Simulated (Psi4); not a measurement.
Polarizability calculation of BH3F (charge −1)

System: BH3F, charge −1.
Method: HF/pcSseg-2, RHF (Psi4 1.11).

The geometry comes from this level: GFN2-xTB (4 decimals).

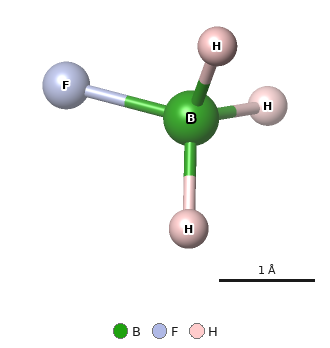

**Figure 1.** The structure (ball-and-stick view, seen at a tilt). Bond lengths as drawn: B–F 1.45 Å and B–H 1.23 Å.

Input (run.py)
```python
import psi4
from rdkit import Chem

psi4.set_memory(1600000000)
psi4.set_num_threads(1)
psi4.core.set_output_file('run.log', False)

rd = Chem.SDMolSupplier('bfh3.sdf', removeHs=False, sanitize=False)[0]
xyz = rd.GetConformer().GetPositions()
atoms = '\n'.join(f'{a.GetSymbol()} {x:.4f} {y:.4f} {z:.4f}' for a, (x, y, z) in zip(rd.GetAtoms(), xyz))
geom = psi4.geometry('-1 1\n' + atoms + '')

psi4.set_options(dict(basis='pcSseg-2', scf_type='pk', e_convergence=1e-05, diis=False, maxiter=80))

result, w = psi4.properties("hf", properties=['dipole_polarizabilities'], return_wfn=True)
print(f'hf energy: {result:.10f} Eh')
```

File bfh3.sdf
```

     RDKit          3D

  5  4  0  0  0  0  0  0  0  0999 V2000
   -0.0003    0.0004   -0.0571 B   0  0  0  0  0  0  0  0  0  0  0  0
    0.0125   -0.0209    1.3892 F   0  0  0  0  0  0  0  0  0  0  0  0
    1.1601    0.0117   -0.4543 H   0  0  0  0  0  0  0  0  0  0  0  0
   -0.5906    1.0127   -0.4241 H   0  0  0  0  0  0  0  0  0  0  0  0
   -0.5817   -1.0038   -0.4537 H   0  0  0  0  0  0  0  0  0  0  0  0
  2  1  1  0
  3  1  1  0
  4  1  1  0
  5  1  1  0
M  CHG  1   1  -1
M  END
$$$$
```

Launch command:
```bash
python run.py
```

What the program printed
```
=> Loading Basis Set <=

    Name: PCSSEG-2
    Role: ORBITAL
    Keyword: BASIS

         ---------------------------------------------------------
                                   SCF
                              RHF Reference
                        1 Threads,   1525 MiB Core
         ---------------------------------------------------------

  ==> Geometry <==

    Molecular point group: c1
    Full point group: C1

    Geometry (in Angstrom), charge = -1, multiplicity = 1:

       Center              X                  Y                   Z               Mass
    ------------   -----------------  -----------------  -----------------  -----------------
         B           -0.007017342772     0.011659109349    -0.796444580974    11.009305360000
         F            0.005782657228    -0.009640890651     0.649855419026    18.998403162730
         H            1.153382657228     0.022959109349    -1.193644580974     1.007825032230
         H           -0.597317342772     1.023959109349    -1.163444580974     1.007825032230
         H           -0.588417342772    -0.992540890651    -1.193044580974     1.007825032230

  Running in c1 symmetry.

  Rotational constants: A =      4.11306  B =      0.79163  C =      0.79156 [cm^-1]
  Rotational constants: A = 123306.58089  B =  23732.32208  C =  23730.44949 [MHz]
  Nuclear repulsion =   30.297416976809494

  Charge       = -1
  Multiplicity = 1
  Electrons    = 18
  Nalpha       = 9
  Nbeta        = 9

  ==> Algorithm <==

  SCF Algorithm Type is PK.
  DIIS disabled.
  MOM disabled.
  Fractional occupation disabled.
  Guess Type is SAD.
  Energy threshold   = 1.00e-05
  Density threshold  = 1.00e-06
  Integral threshold = 1.00e-12

  ==> Primary Basis <==

  Basis Set: PCSSEG-2
    Blend: PCSSEG-2
    Number of shells: 42
    Number of basis functions: 114
    Number of Cartesian functions: 127
    Spherical Harmonics?: true
    Max angular momentum: 3

  ==> Integral Setup <==

  Using in-core PK algorithm.
   Calculation information:
      Number of atoms:                   5
      Number of AO shells:              42
      Number of primitives:             72
      Number of atomic orbitals:       127
      Number of basis functions:       114

      Integral cutoff                 1.00e-12
      Number of threads:                 1

  Performing in-core PK
  Using 42974580 doubles for integral storage.
  We computed 406467 shell quartets total.
  Whereas there are 408156 unique shell quartets.

  ==> DiskJK: Disk-Based J/K Matrices <==

    J tasked:                  Yes
    K tasked:                  Yes
    wK tasked:                  No
    Memory [MiB]:             1144
    Schwarz Cutoff:          1E-12

  Minimum eigenvalue in the overlap matrix is 1.2469958186E-03.
  Reciprocal condition number of the overlap matrix is 1.8381241615E-04.
    Using symmetric orthogonalization.

  ==> Pre-Iterations <==

  SCF Guess: Superposition of Atomic Densities via on-the-fly atomic UHF (no occupation information).

   -------------------------
    Irrep   Nso     Nmo
   -------------------------
     A        114     114
   -------------------------
    Total     114     114
   -------------------------

  ==> Iterations <==

                        Total Energy        Delta E     RMS |[F,P]|

   @RHF iter SAD:  -125.01985749214532   -1.25020e+02   0.00000e+00
   @RHF iter   1:  -125.87557062224683   -8.55713e-01   3.37938e-03 ADIIS
   @RHF iter   2:  -125.93475967103223   -5.91890e-02   2.03563e-03 ADIIS
   @RHF iter   3:  -125.94477476756117   -1.00151e-02   1.28589e-03 ADIIS
   @RHF iter   4:  -125.94913639089896   -4.36162e-03   5.65392e-04 ADIIS
   @RHF iter   5:  -125.94973467940201   -5.98289e-04   3.78261e-04 ADIIS
   @RHF iter   6:  -125.95017971300962   -4.45034e-04   6.56376e-05
   @RHF iter   7:  -125.95018869639611   -8.98339e-06   4.34773e-05
   @RHF iter   8:  -125.95019223669618   -3.54030e-06   2.89854e-05
   @RHF iter   9:  -125.95019375469019   -1.51799e-06   1.93558e-05
   @RHF iter  10:  -125.95019442473435   -6.70044e-07   1.29284e-05
   @RHF iter  11:  -125.95019472267852   -2.97944e-07   8.63871e-06
   @RHF iter  12:  -125.95019485559085   -1.32912e-07   5.77184e-06
   @RHF iter  13:  -125.95019491490181   -5.93110e-08   3.85674e-06
   @RHF iter  14:  -125.95019494138327   -2.64815e-08   2.57700e-06
   @RHF iter  15:  -125.95019495320496   -1.18217e-08   1.72193e-06
   @RHF iter  16:  -125.95019495848354   -5.27858e-09   1.15058e-06
   @RHF iter  17:  -125.95019496084015   -2.35661e-09   7.68801e-07
  Energy and wave function converged.

  ==> Post-Iterations <==

    Orbital Energies [Eh]
    ---------------------

    Doubly Occupied:

       1A    -25.987242     2A     -7.336703     3A     -1.287329
       4A     -0.495608     5A     -0.385809     6A     -0.385760
       7A     -0.344980     8A     -0.187861     9A     -0.187547

    Virtual:

      10A      0.304065    11A      0.322402    12A      0.322451
      13A      0.346149    14A      0.415195    15A      0.415246
      16A      0.464722    17A      0.641023    18A      0.697532
      19A      0.697810    20A      0.819780    21A      0.865566
      22A      0.888237    23A      0.888321    24A      1.070425
      25A      1.070498    26A      1.146007    27A      1.147211
      28A      1.147228    29A      1.335020    30A      1.352812
      31A      1.431803    32A      1.431872    33A      1.533674
      34A      1.533788    35A      1.619506    36A      1.632352
      37A      1.746206    38A      1.847453    39A      1.847474
      40A      2.056459    41A      2.057577    42A      2.235441
      43A      2.253750    44A      2.254973    45A      2.360612
      46A      2.571903    47A      2.572002    48A      2.727365
      49A      2.727665    50A      2.875280    51A      3.252557
      52A      3.252631    53A      3.377882    54A      3.483630
      55A      3.483700    56A      3.494882    57A      3.631656
      58A      3.751820    59A      3.752856    60A      3.768468
      61A      3.768808    62A      3.980269    63A      3.980580
      64A      4.123105    65A      4.290343    66A      4.391985
      67A      4.423902    68A      4.424013    69A      4.548623
      70A      4.562335    71A      4.562848    72A      4.655046
      73A      4.655417    74A      4.817836    75A      5.055576
      76A      5.055731    77A      5.066949    78A      5.070027
      79A      5.129246    80A      5.198182    81A      5.198212
      82A      5.286090    83A      5.286344    84A      5.326882
      85A      5.414748    86A      5.468034    87A      5.468383
      88A      5.700850    89A      5.828464    90A      5.828829
      91A      5.968912    92A      6.014906    93A      6.015367
      94A      6.022132    95A      6.074881    96A      6.076936
      97A      6.198398    98A      6.426756    99A      6.427593
     100A      7.054690   101A      8.467826   102A      8.467847
     103A      8.871808   104A      8.872026   105A      9.236721
     106A     11.315525   107A     11.315642   108A     11.943599
     109A     13.123176   110A     13.124786   111A     13.145556
     112A     44.516116   113A     44.516186   114A     44.864144

    Final Occupation by Irrep:
              A
    DOCC [     9 ]
    NA   [     9 ]
    NB   [     9 ]

  @RHF Final Energy:  -125.95019496084015

   => Energetics <=

    Nuclear Repulsion Energy =             30.2974169768094939
    One-Electron Energy =                -239.2975424095614585
    Two-Electron Energy =                  83.0499304719118072
    Total Energy =                       -125.9501949608401503

Computation Completed

Properties will be evaluated at   0.000000,   0.000000,   0.000000 [a0]

Properties computed using the HF density matrix

 Multipole Moments:

 ------------------------------------------------------------------------------------
     Multipole            Electronic (a.u.)      Nuclear  (a.u.)        Total (a.u.)
 ------------------------------------------------------------------------------------

 L = 1.  Multiply by 2.5417464519 to convert [e a0] to [Debye]
 Dipole X            :          0.0380353           -0.0290920            0.0089433
 Dipole Y            :         -0.0645670            0.0489531           -0.0156139
 Dipole Z            :          4.0776176           -3.1816523            0.8959654
 Magnitude           :                                                    0.8961460

 ------------------------------------------------------------------------------------

         ---------------------------------------------------------
                       CPSCF Linear Response Solver
         ---------------------------------------------------------

   ==> Requested Responses <==

    Dipole polarizabilities

   ==> Coupled-Perturbed RHF Solver <==

    Maxiter             =         100
    Convergence         =   1.000E-06
    Number of equations =           3
   -----------------------------------------------------
     Iter   Residual RMS      Max RMS  Remain  Time [s]
   -----------------------------------------------------
    Guess      1.887e+00    1.891e+00       3         1
        1      6.239e-01    6.876e-01       3         2
        2      1.991e-01    2.384e-01       3         3
        3      4.530e-02    5.726e-02       3         4
        4      9.444e-03    1.193e-02       3         5
        5      2.669e-03    3.145e-03       3         5
        6      4.426e-04    4.657e-04       3         6
        7      8.968e-05    9.667e-05       3         7
        8      1.093e-05    1.478e-05       3         8
        9      1.920e-06    2.347e-06       3         9
       10      4.865e-07    6.433e-07       0         9
   -----------------------------------------------------

    Solver has converged.

   ==> Response Properties <==

    => Dipole polarizabilities <=

              X          Y          Z
    ----- ---------- ---------- ----------
      X     26.46994   -0.01476   -0.05736
      Y     -0.01476   26.48090    0.09101
      Z     -0.05736    0.09101   19.61686

	total time  =         14 seconds =       0.23 minutes
```

Standard output
```
hf energy: -125.9501949608 Eh
```

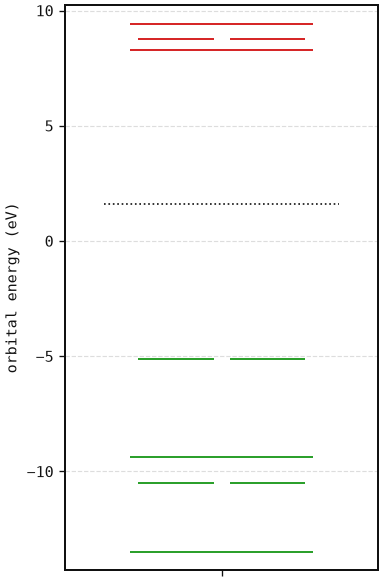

**Figure 2.** Orbital energies near the frontier; the dotted line parts filled from empty levels, and levels within 0.02 eV of each other stand side by side. Highest filled −5.10 eV, lowest empty 8.27 eV, 13.37 eV apart.

Results in brief

- outcome: converged
- total energy: −125.950195 hartree
- basis functions: 114
- HOMO: −5.10 eV
- LUMO: 8.27 eV
- hardware: 1 thread of Intel Xeon @ 2.50GHz (Skylake/Cascade Lake), 192 GiB of memory available, shared host
- wall time: 17 s
- peak memory: 0.55 GiB

Settings chosen away from the usual ones: e_convergence set to 1e-05; diis set to false.
